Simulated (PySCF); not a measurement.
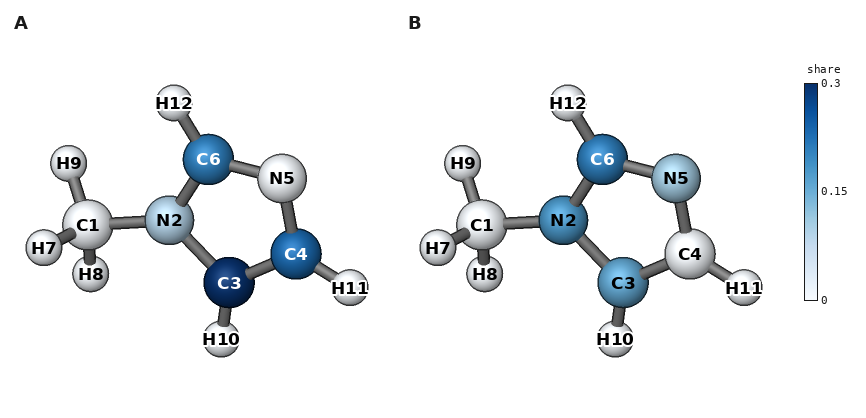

Each panel colours the atoms by their Löwdin share in one orbital (up to four of the largest shares; other atoms are shown as zero). Geometry: a frame of a GFN2-xTB molecular-dynamics simulation, not a minimum. Level of theory: PBE0/def2-SVPD (PySCF 2.14.0).

### The panels show the HOMO, LUMO, in some order. Which is which?

A: HOMO, −6.59 eV; C3 0.30, C4 0.23, C6 0.21, N2 0.09
B: LUMO, 0.41 eV; C6 0.21, N2 0.18, C3 0.16, N5 0.11

Cost: the TDDFT PBE0/def2-SVPD run behind this (12 atoms in its input) took 16 s (wall time) on one thread of Intel Xeon Platinum 8259CL, with a peak memory of 0.72 GiB. The host was shared, so the time is rough.
